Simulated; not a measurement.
Consider HfO2 (model cell, started as CdI2 type), space group P-3m1.

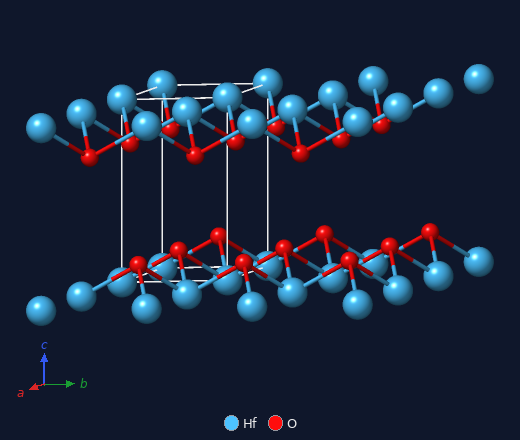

The structure (hafnium blue, oxygen red). Bonds to atoms that aren't drawn are left out. 3×3×1 cells are drawn. Some periodic images of atoms are drawn too.

It takes space group P-3m1 (No. 164, trigonal). Conventional cell: a = 3.090 Å, b = 3.090 Å, c = 5.361 Å, α = 90.00°, β = 90.00°, γ = 120.00°. Nearest to Hf lie 6 O at 2.06 Å. Nearest to O lie 3 Hf at 2.06 Å. Farther neighbours and most contacts between anions are not listed.

```
Hf O
1.0
     3.09031    0.00000    0.00000
    -1.54516    2.67629    0.00000
     0.00000    0.00000    5.36058
Hf O
1 2
Direct
  0.00000 0.00000 0.00000
  0.33333 0.66667 0.19172
  0.66667 0.33333 0.80828
```

Computed with an electronic-structure code: DFT PBEsol, scalar-relativistic, plane waves, PAW. Run with cutoff 420 eV, 9×9×4 k-mesh, fixed occupations, biaxial strain -4 %. Spin-orbit coupling is left out, which can matter for the heavy elements here. The starting cell was built on a prototype and not taken from a measurement, so the phase need not exist.

Q: Predict the static dielectric tensor (ions relaxed, fixed cell).

With one main axis (trigonal system), two principal values must be equal and the third, along that axis, is free. Polar modes add to the electronic screening, so the static value lies above ε∞ (3.67 on average), here by 9.28. The principal values of the static dielectric tensor (ions relaxed, fixed cell) are 2.92, 17.96 and 17.96.

Static dielectric tensor (ions relaxed, fixed cell):

```
17.96  0.00  0.00
 0.00 17.96  0.00
 0.00  0.00  2.92
```

Run time: 6.8 min on 8 threads of Arm Neoverse N1, shared host (DFPT phonons and Raman tensors, PBEsol, HfO2, 3 atoms, k-mesh 9×9×4, cutoff 420 eV).

[Logs are printed without paths, hosts, clocks, repeated set-up lines and the standing remarks that a program may print on its own settings, such as how far it seeks lower states.]

[Hosts, paths, dates, database ids (printed as entryN), source tags and the programs' standing remarks are cut or masked in the printed files.]
